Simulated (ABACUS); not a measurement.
# Band-structure run, with input and output: CsLiCr₂Te₂S₃ (part 1 of 2)

CsLiCr₂Te₂S₃ (Cm, 9 atoms in the cell), computed with Kohn-Sham DFT of a periodic cell, r2SCAN, SG15 ONCV 1.2 PBE, spin-polarised (ABACUS 3.10.1).

The structure was built on a prototype by a generator; it need not be a known phase. It belongs to a series of runs on one base structure; here: bands on the converged density.

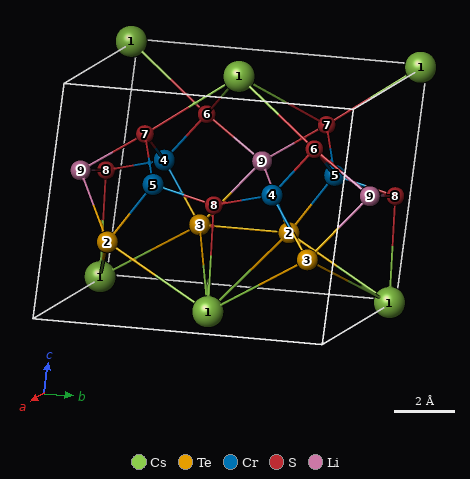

Fig. 1: The structure as given in the input (ball-and-stick view of the cell 2 times as large as that of the calculation, set on its symmetry axes, seen slightly off an axis; atoms are numbered from 1 in the order of the input).

**The input**
```
INPUT_PARAMETERS
suffix              CsLiCr2Te2S3
calculation         nscf
basis_type          lcao
pseudo_dir          ./
orbital_dir         ./
symmetry            -1
dft_functional      MGGA_X_R2SCAN+MGGA_C_R2SCAN
ecutwfc             100.0
pseudo_rcut         7
nspin               2
nbands              63
ks_solver           genelpa
smearing_method     fd
smearing_sigma      0.00367493
scf_thr             1e-07
scf_nmax            100
mixing_type         broyden
mixing_beta         0.4
mixing_tau          1
init_chg            file
out_band            1
```

**File STRU**
```
ATOMIC_SPECIES
Cs 132.9055 Cs_ONCV_PBE-1.2.upf
Te 127.6000 Te_ONCV_PBE-1.2.upf
Cr 51.9961 Cr_ONCV_PBE-1.2.upf
S 32.0600 S_ONCV_PBE-1.2.upf
Li 6.9400 Li_ONCV_PBE-1.2.upf

NUMERICAL_ORBITAL
Cs_confined-atom_10au_3s2p2d.orb
Te_confined-atom_8au_2s2p2d.orb
Cr_confined-atom_7au_3s2p2d1f.orb
S_confined-atom_7au_2s2p1d.orb
Li_confined-atom_8au_3s1p.orb

LATTICE_CONSTANT
1.8897261246

LATTICE_VECTORS
3.4216200000 -5.1806900000 0.0078400000
3.4216200000 5.1806900000 0.0078400000
-2.9041100000 0.0000000000 7.4309300000

ATOMIC_POSITIONS
Direct

Cs
0.0
1
0.0937400000 0.0937400000 0.0085300000 1 1 1 mag 0

Te
0.0
2
0.5648600000 0.8735700000 0.2903500000 1 1 1 mag 0
0.8735700000 0.5648600000 0.2903500000 1 1 1 mag 0

Cr
0.0
2
0.0564600000 0.4675500000 0.5579000000 1 1 1 mag 3
0.4675500000 0.0564600000 0.5579000000 1 1 1 mag 3

S
0.0
3
0.8115100000 0.3969700000 0.7334700000 1 1 1 mag 0
0.3969700000 0.8115100000 0.7334700000 1 1 1 mag 0
0.2140400000 0.2140400000 0.4837100000 1 1 1 mag 0

Li
0.0
1
0.5887500000 0.5887500000 0.5533600000 1 1 1 mag 0
```

**File KPT**
```
K_POINTS
14
Line
0.00000000 0.00000000 0.00000000 6 // G
-0.35905125 -0.35905125 0.09201442 6 // Y
-0.41067065 -0.41067065 0.42462636 6 // F
-0.30743184 -0.30743184 0.75940248 6 // H
0.00000000 0.00000000 0.50000000 6 // Z
-0.50000000 0.50000000 0.50000000 6 // I
-0.58932935 0.41067065 0.57537364 1 // F1
-0.69256816 0.30743184 0.24059752 6 // H1
-0.64094875 0.35905125 -0.09201442 6 // Y1
-0.50000000 0.50000000 0.00000000 6 // X
0.00000000 0.00000000 0.00000000 6 // G
-0.50000000 0.00000000 0.00000000 1 // N
-0.50000000 0.00000000 0.50000000 6 // M
0.00000000 0.00000000 0.00000000 1 // G
```

Machine: 4 threads of Intel Xeon (Granite Rapids), 128 GiB of memory available, shared host.

Run as:
```bash
OMP_NUM_THREADS=1 mpirun -np 4 abacus > log
```

**The program's output**
```
ABACUS v3.10.1

               Atomic-orbital Based Ab-initio Computation at UStc

 ------------------------------------------------------------------------------------

 READING GENERAL INFORMATION
                           global_out_dir = OUT.CsLiCr2Te2S3/
                           global_in_card = INPUT
                               pseudo_dir = ./
                              orbital_dir = ./
                                    DSIZE = 4
                                    GSIZE = 1

 READING UNITCELL INFORMATION
                                    ntype = 5
                  lattice constant (Bohr) = 1.88973
              lattice constant (Angstrom) = 1

 READING ATOM TYPE 1
                               atom label = Cs
                      L=0, number of zeta = 3
                      L=1, number of zeta = 2
                      L=2, number of zeta = 2
             number of atom for this type = 1
               magnetization of element 1 = 0

 READING ATOM TYPE 2
                               atom label = Te
                      L=0, number of zeta = 2
                      L=1, number of zeta = 2
                      L=2, number of zeta = 2
             number of atom for this type = 2
               magnetization of element 2 = 0

 READING ATOM TYPE 3
                               atom label = Cr
                      L=0, number of zeta = 3
                      L=1, number of zeta = 2
                      L=2, number of zeta = 2
                      L=3, number of zeta = 1
             number of atom for this type = 2
               magnetization of element 3 = 3

 READING ATOM TYPE 4
                               atom label = S
                      L=0, number of zeta = 2
                      L=1, number of zeta = 2
                      L=2, number of zeta = 1
             number of atom for this type = 3
               magnetization of element 4 = 0

 READING ATOM TYPE 5
                               atom label = Li
                      L=0, number of zeta = 3
                      L=1, number of zeta = 1
             number of atom for this type = 1
               magnetization of element 5 = 0

                        TOTAL ATOM NUMBER = 9
DIRECT COORDINATES
    atom                   x                   y                   z     mag                  vx                  vy                  vz
taud_Cs1            0.0937400000        0.0937400000        0.0085300000  0.0000        0.0000000000        0.0000000000        0.0000000000
taud_Te1            0.5648600000        0.8735700000        0.2903500000  0.0000        0.0000000000        0.0000000000        0.0000000000
taud_Te2            0.8735700000        0.5648600000        0.2903500000  0.0000        0.0000000000        0.0000000000        0.0000000000
taud_Cr1            0.0564600000        0.4675500000        0.5579000000  3.0000        0.0000000000        0.0000000000        0.0000000000
taud_Cr2            0.4675500000        0.0564600000        0.5579000000  3.0000        0.0000000000        0.0000000000        0.0000000000
taud_S1            0.8115100000        0.3969700000        0.7334700000  0.0000        0.0000000000        0.0000000000        0.0000000000
taud_S2            0.3969700000        0.8115100000        0.7334700000  0.0000        0.0000000000        0.0000000000        0.0000000000
taud_S3            0.2140400000        0.2140400000        0.4837100000  0.0000        0.0000000000        0.0000000000        0.0000000000
taud_Li1            0.5887500000        0.5887500000        0.5533600000  0.0000        0.0000000000        0.0000000000        0.0000000000

                          Volume (Bohr^3) = 1779.42
                             Volume (A^3) = 263.682

 Lattice vectors: (Cartesian coordinate: in unit of a_0)
             +3.42162            -5.18069            +0.00784
             +3.42162            +5.18069            +0.00784
             -2.90411                  +0            +7.43093
 Reciprocal vectors: (Cartesian coordinate: in unit of 2 pi/a_0)
            +0.145999          -0.0965122          +0.0570584
            +0.145999          +0.0965122          +0.0570584
         -0.000308072                  -0           +0.134452
 The esolver type has been set to : ksdft_lcao

                PAO radial cut off (Bohr) = 7

 Read in pseudopotential file is Cs_ONCV_PBE-1.2.upf
                     pseudopotential type = NC
          exchange-correlation functional = PBE
                 nonlocal core correction = 0
                        valence electrons = 9
                                     lmax = 2
                           number of zeta = 0
                     number of projectors = 6
                           L of projector = 0
                           L of projector = 0
                           L of projector = 1
                           L of projector = 1
                           L of projector = 2
                           L of projector = 2
 XC functional updated to : MGGA_X_R2SCAN+MGGA_C_R2SCAN
          exchange-correlation functional = MGGA_X_R2SCAN+MGGA_C_R2SCAN
                PAO radial cut off (Bohr) = 7

 Read in pseudopotential file is Te_ONCV_PBE-1.2.upf
                     pseudopotential type = NC
          exchange-correlation functional = PBE
                 nonlocal core correction = 0
                        valence electrons = 16
                                     lmax = 2
                           number of zeta = 0
                     number of projectors = 6
                           L of projector = 0
                           L of projector = 0
                           L of projector = 1
                           L of projector = 1
                           L of projector = 2
                           L of projector = 2
 XC functional updated to : MGGA_X_R2SCAN+MGGA_C_R2SCAN
          exchange-correlation functional = MGGA_X_R2SCAN+MGGA_C_R2SCAN
                PAO radial cut off (Bohr) = 7

 Read in pseudopotential file is Cr_ONCV_PBE-1.2.upf
                     pseudopotential type = NC
          exchange-correlation functional = PBE
                 nonlocal core correction = 0
                        valence electrons = 14
                                     lmax = 2
                           number of zeta = 0
                     number of projectors = 6
                           L of projector = 0
                           L of projector = 0
                           L of projector = 1
                           L of projector = 1
                           L of projector = 2
                           L of projector = 2
 XC functional updated to : MGGA_X_R2SCAN+MGGA_C_R2SCAN
          exchange-correlation functional = MGGA_X_R2SCAN+MGGA_C_R2SCAN
                PAO radial cut off (Bohr) = 7

 Read in pseudopotential file is S_ONCV_PBE-1.2.upf
                     pseudopotential type = NC
          exchange-correlation functional = PBE
                 nonlocal core correction = 0
                        valence electrons = 6
                                     lmax = 1
                           number of zeta = 0
                     number of projectors = 4
                           L of projector = 0
                           L of projector = 0
                           L of projector = 1
                           L of projector = 1
 XC functional updated to : MGGA_X_R2SCAN+MGGA_C_R2SCAN
          exchange-correlation functional = MGGA_X_R2SCAN+MGGA_C_R2SCAN
                PAO radial cut off (Bohr) = 7

 Read in pseudopotential file is Li_ONCV_PBE-1.2.upf
                     pseudopotential type = NC
          exchange-correlation functional = PBE
                 nonlocal core correction = 0
                        valence electrons = 3
                                     lmax = 1
                           number of zeta = 0
                     number of projectors = 4
                           L of projector = 0
                           L of projector = 0
                           L of projector = 1
                           L of projector = 1
 XC functional updated to : MGGA_X_R2SCAN+MGGA_C_R2SCAN
          exchange-correlation functional = MGGA_X_R2SCAN+MGGA_C_R2SCAN
     initial pseudo atomic orbital number = 0
 The readin total magnetization is 6

 SETUP THE ELECTRONS NUMBER
            electron number of element Cs = 9
      total electron number of element Cs = 9
            electron number of element Te = 16
      total electron number of element Te = 32
            electron number of element Cr = 14
      total electron number of element Cr = 28
             electron number of element S = 6
       total electron number of element S = 18
            electron number of element Li = 3
      total electron number of element Li = 3
            AUTOSET number of electrons:  = 90
                           occupied bands = 45
                                   NLOCAL = 152
                                   NBANDS = 63
                                   NBANDS = 63
                                   NLOCAL = 152

%%%%%%%%%%%%%%%%%%%%%%%%%%%%%%%%%%%%%%%%%%%%%%%%%%%%%%%%%%%%%%%%%%%%%%%%%%%%%%%%%%%%%%%%%%%%%%%%%%%%%%%%%%
 Warning: the number of valence electrons in pseudopotential > 1 for Cs: [Xe] 6s1
 Warning: the number of valence electrons in pseudopotential > 6 for Te: [Kr] 4d10 5s2 5p4
 Warning: the number of valence electrons in pseudopotential > 6 for Cr: [Ar] 3d5 4s1
 Warning: the number of valence electrons in pseudopotential > 1 for Li: [He] 2s1
 Pseudopotentials with additional electrons can yield (more) accurate outcomes, but may be less efficient.
 If you're confident that your chosen pseudopotential is appropriate, you can safely ignore this warning.
%%%%%%%%%%%%%%%%%%%%%%%%%%%%%%%%%%%%%%%%%%%%%%%%%%%%%%%%%%%%%%%%%%%%%%%%%%%%%%%%%%%%%%%%%%%%%%%%%%%%%%%%%%

 SETUP THE PLANE WAVE BASIS
 energy cutoff for charge/potential (unit:Ry) = 400
            fft grid for charge/potential = [ 75, 75, 96 ]
                        fft grid division = [ 5, 5, 4 ]
        big fft grid for charge/potential = [ 15, 15, 24 ]
                                     nbxx = 1350
                                     nrxx = 135000

 SETUP PLANE WAVES FOR CHARGE/POTENTIAL
                    number of plane waves = 240485
                         number of sticks = 4047

 PARALLEL PW FOR CHARGE/POTENTIAL
     PROC   COLUMNS(POT)             PW
        1           1012          60122
        2           1011          60121
        3           1013          60121
        4           1011          60121
 --------------- sum -------------------
        4           4047         240485
                            number of |g| = 41276
                                  max |g| = 36.1816
                                  min |g| = 0.0372585

----------- Double Check Mixing Parameters Begin ------------
mixing_type: broyden
mixing_beta: 0.4
mixing_gg0: 1
mixing_gg0_min: 0.1
mixing_beta_mag: 1.6
mixing_gg0_mag: 0
mixing_ndim: 8
----------- Double Check Mixing Parameters End ------------

 SETUP K-POINTS
                                    nspin = 2
                                   nkstot = 69
K-POINTS DIRECT COORDINATES
 KPOINTS    DIRECT_X    DIRECT_Y    DIRECT_Z  WEIGHT
       1  0.00000000  0.00000000  0.00000000  1.0000
       2 -0.05984187 -0.05984187  0.01533574  1.0000
       3 -0.11968375 -0.11968375  0.03067147  1.0000
       4 -0.17952562 -0.17952562  0.04600721  1.0000
       5 -0.23936750 -0.23936750  0.06134295  1.0000
       6 -0.29920937 -0.29920937  0.07667868  1.0000
       7 -0.35905125 -0.35905125  0.09201442  1.0000
       8 -0.36765448 -0.36765448  0.14744974  1.0000
       9 -0.37625772 -0.37625772  0.20288507  1.0000
      10 -0.38486095 -0.38486095  0.25832039  1.0000
      11 -0.39346418 -0.39346418  0.31375571  1.0000
      12 -0.40206742 -0.40206742  0.36919104  1.0000
      13 -0.41067065 -0.41067065  0.42462636  1.0000
      14 -0.39346418 -0.39346418  0.48042238  1.0000
      15 -0.37625771 -0.37625771  0.53621840  1.0000
      16 -0.35905125 -0.35905125  0.59201442  1.0000
      17 -0.34184478 -0.34184478  0.64781044  1.0000
      18 -0.32463831 -0.32463831  0.70360646  1.0000
      19 -0.30743184 -0.30743184  0.75940248  1.0000
      20 -0.25619320 -0.25619320  0.71616873  1.0000
      21 -0.20495456 -0.20495456  0.67293499  1.0000
      22 -0.15371592 -0.15371592  0.62970124  1.0000
      23 -0.10247728 -0.10247728  0.58646749  1.0000
      24 -0.05123864 -0.05123864  0.54323375  1.0000
      25  0.00000000  0.00000000  0.50000000  1.0000
      26 -0.08333333  0.08333333  0.50000000  1.0000
      27 -0.16666667  0.16666667  0.50000000  1.0000
      28 -0.25000000  0.25000000  0.50000000  1.0000
      29 -0.33333333  0.33333333  0.50000000  1.0000
      30 -0.41666667  0.41666667  0.50000000  1.0000
[... 39 further k points ...]

           k-point number in this process = 69
       minimum distributed K point number = 69
                             nks(nspin=2) = 138
                          nkstot(nspin=2) = 138

[... K-POINTS CARTESIAN COORDINATES: 138 rows ...]

[... K-POINTS DIRECT COORDINATES: 138 rows ...]

 SETUP PLANE WAVES FOR WAVE FUNCTIONS
     energy cutoff for wavefunc (unit:Ry) = 100
              fft grid for wave functions = [ 75, 75, 96 ]
                    number of plane waves = 33801
                         number of sticks = 1093

 PARALLEL PW FOR WAVE FUNCTIONS
     PROC   COLUMNS(POT)             PW
        1            274           8452
        2            273           8449
        3            273           8450
        4            273           8450
 --------------- sum -------------------
        4           1093          33801

 SET NONLOCAL PSEUDOPOTENTIAL PROJECTORS
 SET NONLOCAL PSEUDOPOTENTIAL PROJECTORS
 SET NONLOCAL PSEUDOPOTENTIAL PROJECTORS
 SET NONLOCAL PSEUDOPOTENTIAL PROJECTORS
 SET NONLOCAL PSEUDOPOTENTIAL PROJECTORS
 max number of nonlocal projetors among all species is 6

 -------------------------------------------
 NONSELF-CONSISTENT
 -------------------------------------------

 SETUP SEARCHING RADIUS FOR PROGRAM TO SEARCH ADJACENT ATOMS
                  longest orb rcut (Bohr) = 10
   longest nonlocal projector rcut (Bohr) = 3.2
                     search radius (Bohr) = 26.4
              searching radius is (Bohr)) = 26.4
         searching radius unit is (Bohr)) = 1.89
                         PeriodicBoundary = 1
                        Radius(unit:lat0) = 14
                                   glayer = [ 4, 4, 3 ]
                             glayer_minus = [ 3, 3, 2 ]

Find the coordinate range of the input atom(unit:lat0).
                                  min_tau = [ -26.3, -33.2, -14.8 ]
                                  max_tau = [ 30.4, 33.2, 20.4 ]
                                BoxNumber = [ 7, 7, 5 ]
```

Time and hardware: the ABACUS run behind this (9 atoms in its input, one SCF iteration) needed 14 s on 4 MPI ranks of Intel Xeon 6975P-C (Granite Rapids). The machine was shared with other jobs, which can slow a run.
